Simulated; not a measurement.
# NaC4: what a guessed cell relaxes into

The task: take a trial cell of NaC4 to zero force and stress, then test the end with a random kick.

Computed with an electronic-structure code (DFT PBE, scalar-relativistic, plane waves, PAW, unless a step's input says otherwise).

1 further run of the same task is left out (it didn't finish).

## (1) Starting point

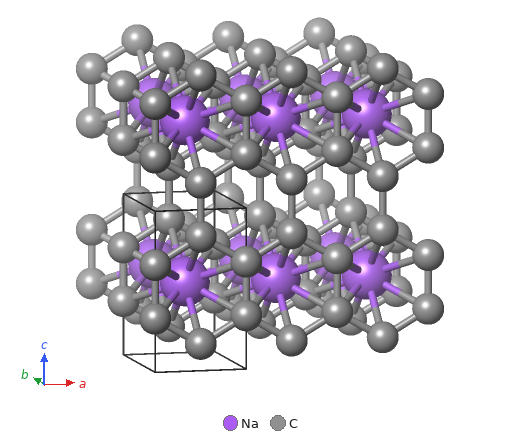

Start, viewed slightly off an axis; sodium purple, carbon grey. 3×2×2 cells are drawn. Atoms on the faces are drawn again on the opposite ones.

As a file:

```
Na C
1.0
     2.45602    0.00000    0.00000
     0.00000    3.33267    0.00000
     0.00000    0.00000    4.25395
Na C
1 4
Direct
  0.50000 0.50000 0.50000
  0.50000 0.00000 0.83333
  0.00000 0.00000 0.33333
  0.00000 0.00000 0.66667
  0.50000 0.00000 0.16667
```

Recipe of the guess: Na between sheets of the C type, stage 1 (Pmmm, No. 47). Its size is a rough estimate.

## (2) A first look at the guess

Contents of input.yaml:

```yaml
crystal:
  lattice:
    - [2.456018, 0.0, 0.0]
    - [0.0, 3.33266811, 0.0]
    - [0.0, 0.0, 4.253948]
  atoms:
    - { symbol: Na, position: [0.5, 0.5, 0.5] }
    - { symbol: C, position: [0.5, 0.0, 0.83333333] }
    - { symbol: C, position: [0.0, 0.0, 0.33333333] }
    - { symbol: C, position: [0.0, 0.0, 0.66666667] }
    - { symbol: C, position: [0.5, 0.0, 0.16666667] }
basis:
  ecutwfc: 420
kpoints:
  mp_grid: { grid: [8, 6, 4] }
hamiltonian:
  xc: pbe
scf:
  occupations: { method: gaussian, width: 0.1 }
  lower_state_search: "off"
output:
  forces: true
  stress: true
  eigenvalues: true
```

Launch:

```bash
$ dft run input.yaml --threads 1 --pin off --max-ram 2048MiB --backend cpu --events-out ev --progress --plain --runs-dir out
```

The program printed, shortened:

```text
Warning: RAYON_NUM_THREADS=1 ignored (pool sized by the plan → 1); use --threads N
[...]
Pseudopotentials: kind: paw
Pseudopotential: Na, paw, valence charge 9, recommended cutoff 420 eV (normal), Na.paw
Pseudopotential: C, paw, valence charge 4, recommended cutoff 420 eV (normal), C.paw
Functional definition: PBE
[...]
Crystal: 5 atoms, lattice volume = 34.819 Å³
Basis set: ecut = 420 eV, 657 PW (Γ), exchange–correlation on 36×48×60 points (8 copies of the dense FFT grid, shifted against one another)
Bands: 18, of which v1, the nominal top of the filled ones, is band 13 counted from 1 (12 counted from 0)
Symmetry: 8 space group operations
Space group: Pmmm (ITA 47), of the structure as read, at distance tolerance 3.3e-5 Å
[...]
Fermi energy:    12.964994 eV
[...]
--- Forces (eV/Å), atoms counted from 1 ---
  atom   1  Na     0.00000000     0.00000000     0.00000000
  atom   2  C      0.00000000     0.00000000     1.81392810
  atom   3  C      0.00000000     0.00000000    -1.68307725
  atom   4  C      0.00000000     0.00000000     1.68307725
  atom   5  C      0.00000000     0.00000000    -1.81392810
[...]
--- Stress (GPa, compression-positive) ---
       55.621262       0.000000       0.000000
        0.000000      77.912097       0.000000
        0.000000       0.000000      43.364854
  P = ⅓ Tr σ = 58.9661 GPa (589.661 kbar)
--- Band table (eV; the first three rows and the last of 60) ---
  k-point 0: bands = ["-40.5538", "-12.7331", "-12.5458", "-12.1379", "-8.8173", "-3.2002", "-2.3983", "4.5030", "4.6931", "8.1444", "8.1447", "8.7619", "13.5030", "14.7431", "17.8069", "19.3297", "19.3748", "21.3542"]
[...]
```

It took 1.2 s on 1 thread of Intel Xeon 6975P-C (Granite Rapids), shared host; peak memory 0.36 GiB.

From the probe: pressure 59.0 GPa, largest force 1.81 eV/Å, gap on this mesh none (metal). A cheap, loose relaxation comes first.

## (3) Rough relaxation on the coarse mesh

input.yaml, as its differences from that of step 2:

```diff
@@ -24 +24,6 @@
   eigenvalues: true
+relax:
+  adjacent_minimum: "off"
+  f_tol: 0.04
+  max_steps: 70
+  cell: { stress_tol: 0.4 }
```

Launch:

```bash
$ dft run input.yaml --threads 1 --pin off --max-ram 2048MiB --backend cpu --events-out ev --progress --plain --runs-dir out
```

The program printed:

```text
Warning: RAYON_NUM_THREADS=1 ignored (pool sized by the plan → 1); use --threads N
Engine: dft, x86_64-unknown-linux-gnu
[... 4 set-up lines as earlier in the session ...]
  parameter kappa = 0.804
  parameter beta = 0.06672455060314922
  exchange = pbe_x(kappa = kappa, mu = beta*pi^2/3)
  correlation = pbe_c(beta = beta)
Crystal: 5 atoms, lattice volume = 34.819 Å³
Basis set: ecut = 420 eV, 657 PW (Γ), exchange–correlation on 36×48×60 points (8 copies of the dense FFT grid, shifted against one another)
Bands: 18, of which v1, the nominal top of the filled ones, is band 13 counted from 1 (12 counted from 0)
[... 2 set-up lines as earlier in the session ...]
k-points: 60 of 192
Non-local potential: Na, projectors of the file, l = 0: 3, l = 1: 2, l = 2: 1
Non-local potential: C, projectors of the file, l = 0: 2, l = 1: 2, l = 2: 1
PAW form: soft (Blöchl's): semilocal exchange-correlation on the pseudo side does not see the compensation charge
PAW one-centre angular grid: Na, 110 points (default); XC on 64 Gauss nodes
PAW one-centre angular grid: C, 110 points (default); XC on 64 Gauss nodes
Initial density: superposition of atomic densities (neutral atoms: chi_scale 0, normalization atom), corrected by the library's trained network
Initial wavefunctions: pseudopotential atomic-orbital guess
Functional: x = pbe(κ = 0.804, μ = 0.2195149727645171), c = pbe(β = 0.06672455060314922)
SCF iter   1: F=—  HF=-2486.999788 eV  |F-HF|=—  |Δ(HF+E_count)|=         —  Δρ=1.49e-2  dr2=1.04e-1  ethr=1.77e-3  ⟨swp⟩=5.9  Hψ=5631  notcnv=0
preconditioner: auto → LDOS  [metal: Δε(μ)=0.039 eV  Ē_g=20.923 eV  σ=0.100 eV  W_gap=0.21  n_scr=10 (ndim 8)  ℏωp=30.2 eV  f_vac=0.024  D(μ)=1.20/eV (n_scr^D=8)  β→1.0]
SCF iter   2: F=—  HF=-2486.962431 eV  |F-HF|=—  |Δ(HF+E_count)|=   3.74e-2  Δρ=5.95e-3  dr2=6.72e-3  ethr=4.16e-4  ⟨swp⟩=2.7  Hψ=2376  notcnv=0  defer=63
SCF iter   3: F=—  HF=-2486.963173 eV  |F-HF|=—  |Δ(HF+E_count)|=   7.41e-4  Δρ=2.52e-3  dr2=1.72e-3  ethr=2.69e-5  ⟨swp⟩=2.0  Hψ=1743  notcnv=0  defer=63
SCF iter   4: F=—  HF=-2486.962343 eV  |F-HF|=—  |Δ(HF+E_count)|=   8.29e-4  Δρ=6.24e-4  dr2=7.19e-5  ethr=6.87e-6  ⟨swp⟩=2.0  Hψ=1766  notcnv=0  defer=63
SCF iter   5: F=—  HF=-2486.962329 eV  |F-HF|=—  |Δ(HF+E_count)|=   1.42e-5  Δρ=6.82e-5  dr2=8.69e-7  ethr=2.88e-7  ⟨swp⟩=2.1  Hψ=1732  notcnv=0  defer=63
SCF iter   6: F=-2486.962330 eV  HF=-2486.962330 eV  |F-HF|=1.31e-9  |Δ(HF+E_count)|=   9.21e-7  Δρ=1.95e-5  dr2=8.41e-8  ethr=4.00e-10  ⟨swp⟩=10.2  Hψ=5618  notcnv=0
SCF 1 converged in 6 iterations: F = -2486.962330 eV  dr2 = 8.41e-8
relax step   1: F+E_penalty+E_count = -2486.96233004 eV  Δ(F+E_penalty+E_count) = +0.000e0 eV  max|allowed force component| = 1.814e0 eV/Å  Δτ_max = 0.0000 Å  P = +58.966 GPa  Ω = 34.819 Å³  (6 SCF iters, dr2 threshold 1.00e-7 eV, accepted)
Crystal: 5 atoms, lattice volume = 37.519 Å³
Basis set: ecut = 420 eV, 721 PW (Γ), exchange–correlation on 36×48×60 points (8 copies of the dense FFT grid, shifted against one another)
Initial density: handed on by an earlier stage of this run
Initial wavefunctions: those handed on with the density
iter 1 solved again at ethr=5.61e-4 eV; its pass at ethr=3.10e-3 eV (dr2=1.40e-1 eV) is discarded
SCF iter   1: F=—  HF=-2487.969303 eV  |F-HF|=—  |Δ(HF+E_count)|=         —  Δρ=1.62e-2  dr2=1.44e-1  ethr=5.61e-4  ⟨swp⟩=1.1  Hψ=6814  notcnv=0
preconditioner: auto → LDOS  [metal: Δε(μ)=0.048 eV  Ē_g=20.298 eV  σ=0.100 eV  W_gap=0.26  n_scr=10 (ndim 8)  ℏωp=29.1 eV  f_vac=0.038  D(μ)=0.91/eV (n_scr^D=4)  β→1.0]
SCF iter   2: F=—  HF=-2487.919642 eV  |F-HF|=—  |Δ(HF+E_count)|=   4.97e-2  Δρ=6.99e-3  dr2=1.47e-2  ethr=5.61e-4  ⟨swp⟩=2.2  Hψ=1884  notcnv=0
SCF iter   3: F=—  HF=-2487.918510 eV  |F-HF|=—  |Δ(HF+E_count)|=   1.13e-3  Δρ=1.87e-3  dr2=2.12e-3  ethr=5.89e-5  ⟨swp⟩=2.0  Hψ=2068  notcnv=0  defer=33
SCF iter   4: F=—  HF=-2487.918145 eV  |F-HF|=—  |Δ(HF+E_count)|=   3.66e-4  Δρ=5.12e-4  dr2=1.39e-4  ethr=8.47e-6  ⟨swp⟩=2.0  Hψ=1345  notcnv=0  defer=33
SCF iter   5: F=—  HF=-2487.918168 eV  |F-HF|=—  |Δ(HF+E_count)|=   2.32e-5  Δρ=6.91e-5  dr2=2.27e-6  ethr=5.56e-7  ⟨swp⟩=2.0  Hψ=1499  notcnv=0  defer=33
SCF iter   6: F=-2487.918168 eV  HF=-2487.918168 eV  |F-HF|=3.37e-8  |Δ(HF+E_count)|=   5.92e-7  Δρ=1.65e-5  dr2=6.57e-8  ethr=2.00e-9  ⟨swp⟩=8.5  Hψ=5577  notcnv=0
SCF 2 converged in 6 iterations: F = -2487.918168 eV  dr2 = 6.57e-8
relax step   2: F+E_penalty+E_count = -2487.91816836 eV  Δ(F+E_penalty+E_count) = -9.558e-1 eV  max|allowed force component| = 9.629e-1 eV/Å  Δτ_max = 0.0072 Å  P = +34.598 GPa  Ω = 37.519 Å³  energy of the carried Pulay correction = -9.085e-3 eV  (6 SCF iters, dr2 threshold 5.00e-7 eV, accepted)
Crystal: 5 atoms, lattice volume = 40.143 Å³
Basis set: ecut = 420 eV, 779 PW (Γ), exchange–correlation on 36×48×60 points (8 copies of the dense FFT grid, shifted against one another)
iter 1 solved again at ethr=3.85e-4 eV; its pass at ethr=3.10e-3 eV (dr2=9.62e-2 eV) is discarded
SCF iter   1: F=—  HF=-2488.534468 eV  |F-HF|=—  |Δ(HF+E_count)|=         —  Δρ=1.30e-2  dr2=9.91e-2  ethr=3.85e-4  ⟨swp⟩=1.0  Hψ=7008  notcnv=0
preconditioner: auto → LDOS  [metal: Δε(μ)=0.035 eV  Ē_g=19.868 eV  σ=0.100 eV  W_gap=0.20  n_scr=10 (ndim 8)  ℏωp=28.1 eV  f_vac=0.055  D(μ)=1.10/eV (n_scr^D=4)  β→1.0]
SCF iter   2: F=—  HF=-2488.500949 eV  |F-HF|=—  |Δ(HF+E_count)|=   3.35e-2  Δρ=5.64e-3  dr2=1.02e-2  ethr=3.85e-4  ⟨swp⟩=2.0  Hψ=1869  notcnv=0
SCF iter   3: F=—  HF=-2488.500368 eV  |F-HF|=—  |Δ(HF+E_count)|=   5.81e-4  Δρ=1.50e-3  dr2=1.40e-3  ethr=4.09e-5  ⟨swp⟩=2.1  Hψ=1817  notcnv=0
SCF iter   4: F=—  HF=-2488.500159 eV  |F-HF|=—  |Δ(HF+E_count)|=   2.09e-4  Δρ=4.15e-4  dr2=9.97e-5  ethr=5.61e-6  ⟨swp⟩=2.0  Hψ=1386  notcnv=0
SCF iter   5: F=—  HF=-2488.500224 eV  |F-HF|=—  |Δ(HF+E_count)|=   6.50e-5  Δρ=6.48e-5  dr2=1.96e-6  ethr=3.99e-7  ⟨swp⟩=2.0  Hψ=1537  notcnv=0
SCF iter   6: F=-2488.500224 eV  HF=-2488.500224 eV  |F-HF|=4.55e-8  |Δ(HF+E_count)|=   1.87e-7  Δρ=1.85e-5  dr2=8.50e-8  ethr=2.00e-9  ⟨swp⟩=7.7  Hψ=5424  notcnv=0
SCF 3 converged in 6 iterations: F = -2488.500224 eV  dr2 = 8.50e-8
relax step   3: F+E_penalty+E_count = -2488.50022398 eV  Δ(F+E_penalty+E_count) = -5.821e-1 eV  max|allowed force component| = 2.684e-1 eV/Å  Δτ_max = 0.0079 Å  P = +17.476 GPa  Ω = 40.143 Å³  energy of the carried Pulay correction = -1.729e-2 eV  (6 SCF iters, dr2 threshold 5.00e-7 eV, accepted)
[... from here on, the SCF cycles and remarks between the steps are left out ...]
relax step   4: F+E_penalty+E_count = -2488.81788112 eV  Δ(F+E_penalty+E_count) = -3.177e-1 eV  max|allowed force component| = 7.353e-2 eV/Å  Δτ_max = 0.0022 Å  P = +8.368 GPa  Ω = 42.277 Å³  energy of the carried Pulay correction = -2.356e-2 eV  (6 SCF iters, dr2 threshold 5.00e-7 eV, accepted)
relax step   5: F+E_penalty+E_count = -2488.98569869 eV  Δ(F+E_penalty+E_count) = -1.678e-1 eV  max|allowed force component| = 2.408e-1 eV/Å  Δτ_max = 0.0066 Å  P = +3.541 GPa  Ω = 44.060 Å³  energy of the carried Pulay correction = -2.853e-2 eV  (6 SCF iters, dr2 threshold 5.00e-7 eV, accepted)
relax step   6: F+E_penalty+E_count = -2489.02784151 eV  Δ(F+E_penalty+E_count) = -4.214e-2 eV  max|allowed force component| = 8.196e-2 eV/Å  Δτ_max = 0.0020 Å  P = -0.747 GPa  Ω = 45.741 Å³  energy of the carried Pulay correction = -3.303e-2 eV  (6 SCF iters, dr2 threshold 5.00e-7 eV, accepted)
relax step   7: F+E_penalty+E_count = -2489.02901407 eV  Δ(F+E_penalty+E_count) = -1.173e-3 eV  max|allowed force component| = 1.930e-2 eV/Å  Δτ_max = 0.0005 Å  P = -0.146 GPa  Ω = 45.619 Å³  energy of the carried Pulay correction = -3.271e-2 eV  (5 SCF iters, dr2 threshold 5.00e-7 eV, accepted)
relax step   8: F+E_penalty+E_count = -2489.28111187 eV  Δ(F+E_penalty+E_count) = -2.521e-1 eV  max|allowed force component| = 2.565e-2 eV/Å  Δτ_max = 0.0000 Å  P = +4.728 GPa  Ω = 45.619 Å³  stress off target by 1.05e1 GPa  SCF on the basis re-selected at this cell (its energy is not comparable with the rows above)  (7 SCF iters)
relax step   9: F+E_penalty+E_count = -2489.36483471 eV  Δ(F+E_penalty+E_count) = -8.372e-2 eV  max|allowed force component| = 1.534e-1 eV/Å  Δτ_max = 0.0030 Å  P = +2.375 GPa  Ω = 47.402 Å³  energy of the carried Pulay correction = -6.493e-3 eV  (6 SCF iters, dr2 threshold 5.00e-7 eV, accepted)
relax step  10: F+E_penalty+E_count = -2489.39923206 eV  Δ(F+E_penalty+E_count) = -3.440e-2 eV  max|allowed force component| = 1.426e-1 eV/Å  Δτ_max = 0.0016 Å  P = +0.664 GPa  Ω = 49.117 Å³  energy of the carried Pulay correction = -1.422e-2 eV  (6 SCF iters, dr2 threshold 5.00e-7 eV, accepted)
relax step  11: F+E_penalty+E_count = -2489.40549906 eV  Δ(F+E_penalty+E_count) = -6.267e-3 eV  max|allowed force component| = 9.816e-2 eV/Å  Δτ_max = 0.0023 Å  P = +0.241 GPa  Ω = 50.228 Å³  energy of the carried Pulay correction = -2.017e-2 eV  (6 SCF iters, dr2 threshold 5.00e-7 eV, accepted)
relax step  12: F+E_penalty+E_count = -2489.40272561 eV  Δ(F+E_penalty+E_count) = +2.773e-3 eV  max|allowed force component| = 1.561e-1 eV/Å  Δτ_max = 0.0045 Å  P = +0.042 GPa  Ω = 50.727 Å³  energy of the carried Pulay correction = -2.309e-2 eV  (5 SCF iters, dr2 threshold 5.00e-7 eV, accepted)
relax step  13: F+E_penalty+E_count = -2489.40519612 eV  Δ(F+E_penalty+E_count) = -2.471e-3 eV  max|allowed force component| = 2.172e-2 eV/Å  Δτ_max = 0.0025 Å  P = -0.015 GPa  Ω = 50.454 Å³  energy of the carried Pulay correction = -2.145e-2 eV  (4 SCF iters, dr2 threshold 5.00e-7 eV, accepted)
relax step  14: F+E_penalty+E_count = -2489.44368016 eV  Δ(F+E_penalty+E_count) = -3.848e-2 eV  max|allowed force component| = 2.111e-2 eV/Å  Δτ_max = 0.0000 Å  P = +0.384 GPa  Ω = 50.454 Å³  stress off target by 1.72e0 GPa  SCF on the basis re-selected at this cell (its energy is not comparable with the rows above)  (6 SCF iters)
relax step  15: F+E_penalty+E_count = -2489.44624882 eV  Δ(F+E_penalty+E_count) = -2.569e-3 eV  max|allowed force component| = 8.582e-2 eV/Å  Δτ_max = 0.0005 Å  P = +0.219 GPa  Ω = 51.157 Å³  energy of the carried Pulay correction = -2.029e-3 eV  (6 SCF iters, dr2 threshold 5.00e-7 eV, accepted)
relax step  16: F+E_penalty+E_count = -2489.44601235 eV  Δ(F+E_penalty+E_count) = +2.365e-4 eV  max|allowed force component| = 2.324e-2 eV/Å  Δτ_max = 0.0014 Å  P = -0.009 GPa  Ω = 51.338 Å³  energy of the carried Pulay correction = -2.563e-3 eV  (5 SCF iters, dr2 threshold 4.60e-7 eV, accepted)
iter 1 solved again at ethr=3.28e-8 eV; its pass at ethr=3.10e-3 eV (dr2=8.20e-6 eV) is discarded
SCF iter   1: F=—  HF=-2489.448132 eV  |F-HF|=—  |Δ(HF+E_count)|=         —  Δρ=2.76e-4  dr2=2.47e-6  ethr=3.28e-8  ⟨swp⟩=3.3  Hψ=8468  notcnv=0
preconditioner: auto → LDOS  [metal: Δε(μ)=0.057 eV  Ē_g=14.688 eV  σ=0.100 eV  W_gap=0.31  n_scr=8 (ndim 8)  ℏωp=21.4 eV  f_vac=0.094  D(μ)=0.65/eV (n_scr^D=4)  β→1.0]
SCF iter   2: F=—  HF=-2489.448884 eV  |F-HF|=—  |Δ(HF+E_count)|=   7.52e-4  Δρ=3.11e-5  dr2=8.59e-7  ethr=9.90e-9  ⟨swp⟩=2.1  Hψ=1780  notcnv=0
SCF iter   3: F=—  HF=-2489.448883 eV  |F-HF|=—  |Δ(HF+E_count)|=   5.65e-7  Δρ=1.06e-5  dr2=7.08e-8  ethr=3.43e-9  ⟨swp⟩=2.7  Hψ=1720  notcnv=0
SCF iter   4: F=—  HF=-2489.448884 eV  |F-HF|=—  |Δ(HF+E_count)|=   3.84e-7  Δρ=5.21e-6  dr2=1.78e-8  ethr=2.83e-10  ⟨swp⟩=2.0  Hψ=1760  notcnv=0
SCF iter   5: F=-2489.448884 eV  HF=-2489.448884 eV  |F-HF|=4.44e-10  |Δ(HF+E_count)|=   1.11e-9  Δρ=1.62e-6  dr2=1.98e-9  ethr=1.28e-11  ⟨swp⟩=3.1  Hψ=4610  notcnv=0
SCF 17 converged in 5 iterations: F = -2489.448884 eV  dr2 = 1.98e-9
relax step  17: F+E_penalty+E_count = -2489.44888375 eV  Δ(F+E_penalty+E_count) = -2.871e-3 eV  max|allowed force component| = 2.390e-2 eV/Å  Δτ_max = 0.0000 Å  P = +0.009 GPa  Ω = 51.338 Å³  stress off target by 1.80e-1 GPa  SCF on the basis re-selected at this cell (its energy is not comparable with the rows above)  (5 SCF iters)
basis re-selected at this cell: Δ(F+E_penalty+E_count) = -2.871e-3 eV, ΔP = +0.019 GPa vs the last step (what re-selecting the basis moved, of the pressure what is left beyond the Pulay correction that the steps carried, after the strain that the cell walked since its last selection, with what the two solves' SCF thresholds leave and, on support functions, any second-order correction that the steps lacked; it is no measure of the basis error at this ecutwfc). This SCF's stress stands 1.80e-1 GPa from its target on what of the cell is left free (relax.cell.stress_tol is 4.00e-1 GPa) and its largest allowed force component is 2.39e-2 eV/Å (relax.f_tol is 4.00e-2 eV/Å): within both
SCF converged after 5 iterations
Free energy (F): -2489.448884 eV
Harris-Foulkes:  -2489.448884 eV  (|F-HF|=4.44e-10)
Internal energy: -2489.445612 eV  (E = F + TS)
E sigma→0 (E₀):  -2489.447248 eV
Entropy (-TS):   -0.003272 eV (-0.654 meV/atom)
Fermi energy:    8.431215 eV
--- Per-component energies (eV) ---
  E_band       = -221.758496
  E_kinetic    = 486.115676
  E_local      = -1861.868121  (includes V_loc(G=0)·N_el)
  E_nonlocal   = 222.815014
  E_hartree    = 643.713635
  E_xc         = -232.197631
  E_vxc        = -289.604992  (∫ρ·V_xc dr)
  E_paw        = -660.219179  (= ΣΔE_a)
  E_vpaw       = -66.644257  (= ΣTr[D̂ρ^β])
  E_aug_tail   = -0.000026  (compensation charges beyond the density's cutoff)
  E_ewald      = -1087.804980
  E_smearing   = -0.003272  (= −TS)
  E_closure    = 0.000000  (closes the sum)
  Σ components = -2489.448884   (vs F -2489.448884, Δ=0.00e0)
--- Forces (eV/Å), atoms counted from 1 ---
  atom   1  Na    -0.00000000     0.00000000     0.00000000
  atom   2  C     -0.00000000     0.00000000     0.02390464
  atom   3  C     -0.00000000     0.00000000     0.01761200
  atom   4  C      0.00000000    -0.00000000    -0.01761200
  atom   5  C      0.00000000    -0.00000000    -0.02390464
  max |Σ_I F_I| component: 4.13e-28 eV/Å
--- Stress (GPa, compression-positive) ---
       -0.039095       0.000000       0.000000
        0.000000       0.180148      -0.000000
        0.000000      -0.000000      -0.113644
  P = ⅓ Tr σ = 0.0091 GPa (0.091 kbar)
--- Band table (eV; the first three rows and the last of 60) ---
  k-point 0: bands = ["-46.0439", "-17.9264", "-17.9181", "-17.7730", "-11.9645", "-6.7538", "-5.7671", "-0.4475", "0.8759", "4.2292", "4.2609", "4.6362", "7.1573", "8.4131", "13.4424", "14.1029", "14.9309", "15.0497"]
  k-point 1: bands = ["-46.0439", "-17.9291", "-17.9177", "-17.7729", "-11.5992", "-8.7343", "-3.2579", "-0.0305", "1.2353", "2.8931", "3.1179", "3.5482", "7.6559", "10.4872", "11.4307", "13.7204", "15.0781", "16.4105"]
  k-point 2: bands = ["-46.0438", "-17.9318", "-17.9173", "-17.7729", "-10.6086", "-10.4063", "-0.0421", "-0.0346", "1.0864", "1.3257", "2.2310", "2.2429", "9.1118", "9.1172", "13.8017", "13.8552", "14.2966", "14.4188"]
  k-point 59: bands = ["-45.9721", "-18.3268", "-17.8523", "-17.8374", "-7.0588", "-6.9038", "-5.7403", "-5.6096", "1.0287", "1.1178", "4.0253", "4.4810", "7.8821", "8.0136", "13.9561", "14.0741", "15.5869", "16.0153"]
--- Relaxed structure (14 steps of the walk, 14 accepted, 3 SCFs on fresh bases) ---
  F+E_penalty+E_count = -2489.44888375 eV   max|allowed force component| = 2.390e-2 eV/Å   (the final SCF, on the basis selected at the relaxed cell)
  cell:  # Å, volume = 51.3377 Å³
    - [2.533020898660184, 0.0, 0.0]
    - [0.0, 4.68688800258373, 0.0]
    - [0.0, 0.0, 4.3242713028747275]
  atoms:
    - { symbol: Na, position: [0.5, 0.49999999999999994, 0.5000000000000001] }
    - { symbol: C, position: [0.5, 4.7856872708386177e-35, 0.8349035680324605] }
    - { symbol: C, position: [1.3722934451936684e-35, -7.133382913136808e-35, 0.3325612288642169] }
    - { symbol: C, position: [3.9208384148390535e-36, -7.313974885621285e-35, 0.6674387711357832] }
    - { symbol: C, position: [0.5, 4.875983257080856e-35, 0.1650964319675394] }
```

Wall time 24 s (1 thread of Intel Xeon 6975P-C (Granite Rapids), shared host); peak memory 0.42 GiB.

Relaxation path:

| step | energy from step 1 (eV/cell) | largest force component (eV/Å) | pressure (GPa) | volume (Å³) |
| --- | --- | --- | --- | --- |
| 1 | 0.0000 | 1.8139 | 58.97 | 34.82 |
| 2 | -0.9558 | 0.9629 | 34.60 | 37.52 |
| 3 | -1.5379 | 0.2684 | 17.48 | 40.14 |
| 4 | -1.8556 | 0.0735 | 8.37 | 42.28 |
| 5 | -2.0234 | 0.2408 | 3.54 | 44.06 |
| 6 | -2.0655 | 0.0820 | -0.75 | 45.74 |
| 7 | -2.0667 | 0.0193 | -0.15 | 45.62 |
| 8 | -2.3188 | 0.0256 | 4.73 | 45.62 |
| 9 | -2.4025 | 0.1534 | 2.37 | 47.40 |
| 10 | -2.4369 | 0.1426 | 0.66 | 49.12 |
| 11 | -2.4432 | 0.0982 | 0.24 | 50.23 |
| 12 | -2.4404 | 0.1561 | 0.04 | 50.73 |
| 13 | -2.4429 | 0.0217 | -0.02 | 50.45 |
| 14 | -2.4814 | 0.0211 | 0.38 | 50.45 |
| 15 | -2.4839 | 0.0858 | 0.22 | 51.16 |
| 16 | -2.4837 | 0.0232 | -0.01 | 51.34 |
| 17 | -2.4866 | 0.0239 | 0.01 | 51.34 |

Step 1 is the start. Steps 8, 14, 17 each repeat the geometry before them on a plane-wave basis chosen anew, so the energy can jump there without any move. The walk judges its steps with a correction for the finite basis (Pulay term) that this column leaves out, so accepted steps can climb here and lower ones be refused.

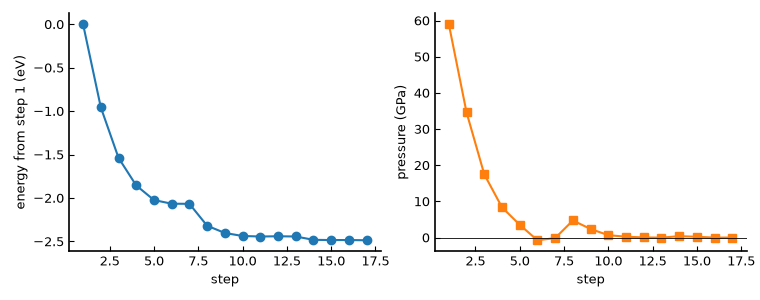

Energy and pressure along the relaxation.

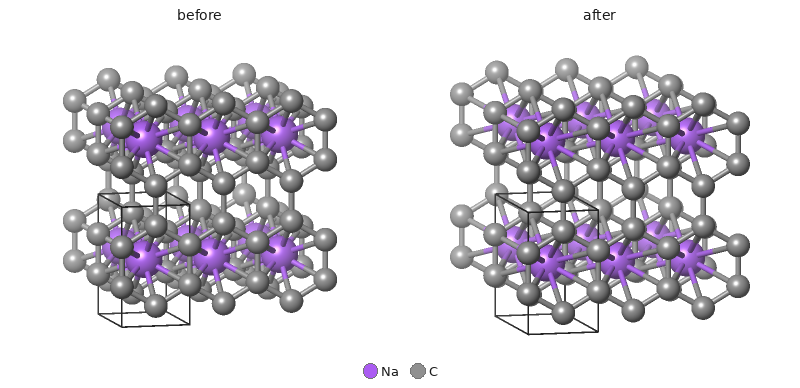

Before and after, at one scale.

|  | before | after | change |
| --- | --- | --- | --- |
| a (Å) | 2.456 | 2.533 | +3.1 % |
| b (Å) | 3.333 | 4.687 | +40.6 % |
| c (Å) | 4.254 | 4.324 | +1.7 % |
| volume (Å³/atom) | 6.96 | 10.27 | +47.4 % |
| shortest distance (Å) | 1.418 | 1.428 | +0.7 % |
| space group (0.01 Å) | Pmmm | Pmmm | same |

Forces and stress were held to the start's 8 operations: a distortion of lower symmetry was not tested.

(Continued in part 2 of 3.)
